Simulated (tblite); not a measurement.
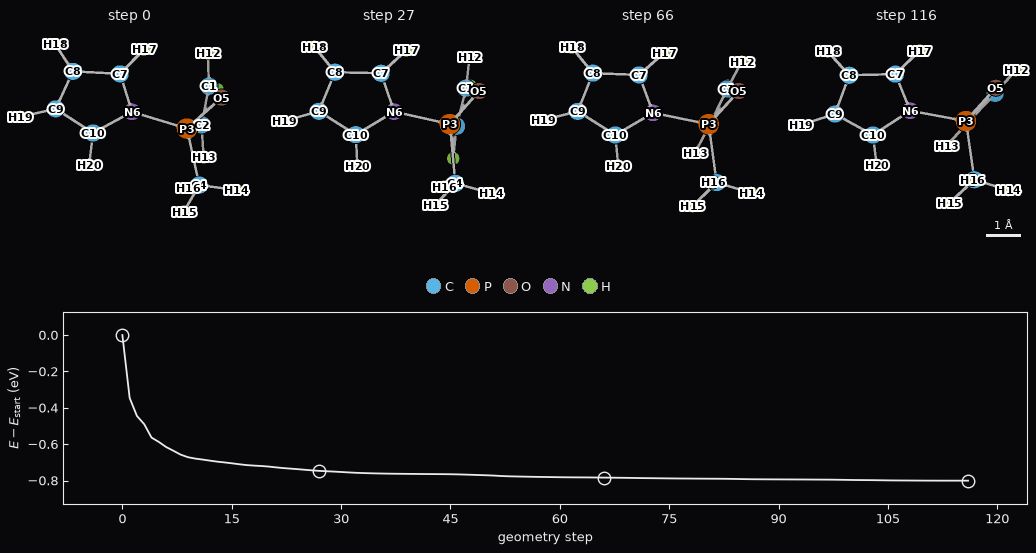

Frames of a relaxation of C₇H₁₀NOP, marked on the history of the run. Style: ball-and-stick. Shown at a tilt.

Level of theory: GFN2-xTB geometry optimisation, gas phase in tblite 0.8.0. 

Describe the path.

The energy falls by 0.801 eV in 116 geometry steps. The largest move after the best rigid fit is that of an H atom, 1.06 Å. By element the largest moves are H 1.06 Å, C 0.34 Å, O 0.30 Å, P 0.23 Å, N 0.06 Å. Some distances before and after: O–P 1.529 → 1.461 Å, C–C 1.364 → 1.415 Å, C–C 1.396 → 1.361 Å, C–H 1.119 → 1.085 Å. Among the angles between lasting bonds that change: C–P–O 104.0° → 115.1°, C–P–N 113.6° → 103.6°, C–P–O 105.1° → 114.8°. Among other motions, torsion angles change about C–P by about 40°. Cost: 0.8 s on 1 thread of Arm Neoverse V2 (shared host). From step 0 to 27: H atoms move most (0.30 Å), energy −0.747 eV. From step 27 to 66: an H atom moves most (0.53 Å), energy −0.037 eV. From step 66 to 116: an H atom moves most (0.50 Å), energy −0.017 eV.
